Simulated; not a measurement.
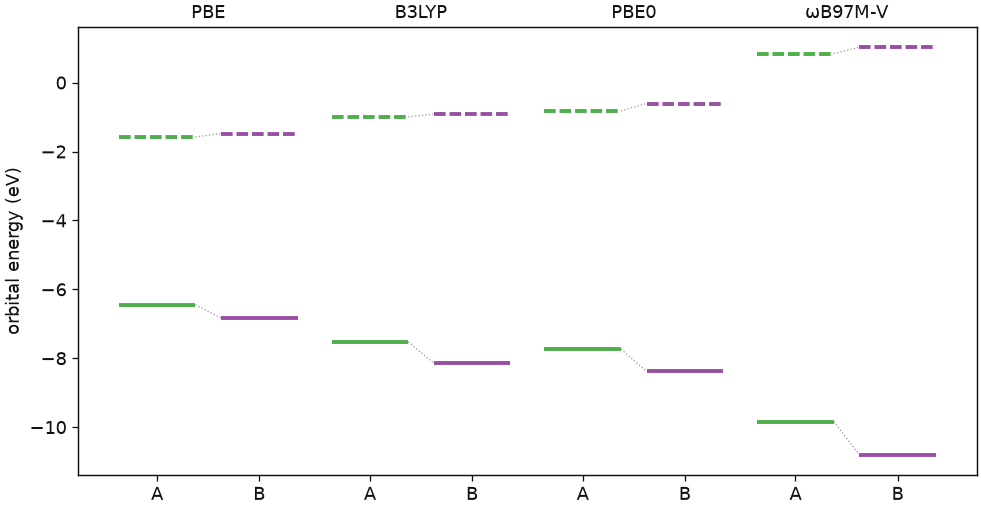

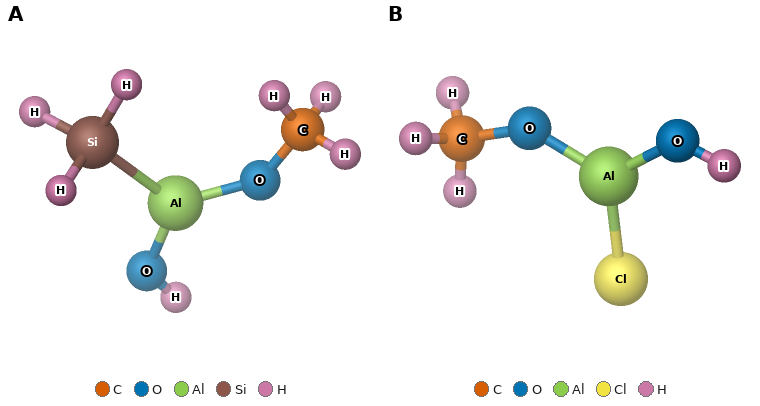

One change: A, CH₇AlO₂Si (SMILES C[O][Al]([OH])[SiH3]), becomes B, CH₄AlClO₂ (SMILES C[O][Al]([OH])[Cl]). SiH₃ on Al is replaced by Cl. HOMO (solid) and LUMO (dashed) computed in def2-TZVPP at PBE0-D4/def2-TZVP geometries, both minima by their frequencies, gas phase. Empty levels above zero depend strongly on the basis.

What does the change do to HOMO and LUMO?

Answer. PBE: the HOMO falls by 0.38 eV, the LUMO rises by 0.10 eV, and the separation goes from 4.87 to 5.35 eV. B3LYP: the HOMO falls by 0.62 eV, the LUMO rises by 0.08 eV, and the separation goes from 6.53 to 7.23 eV. PBE0: the HOMO falls by 0.65 eV, the LUMO rises by 0.22 eV, and the separation goes from 6.91 to 7.78 eV. ωB97M-V: the HOMO falls by 0.96 eV, the LUMO rises by 0.18 eV, and the separation goes from 10.69 to 11.82 eV.

Do the functionals agree on the effect?

Answer. They agree on the direction for both levels; the HOMO shift lies between −0.96 and −0.38 eV and the LUMO shift between 0.08 and 0.22 eV, while the separations themselves differ by up to 6.5 eV between functionals.

Note: one conformer of each flexible molecule.
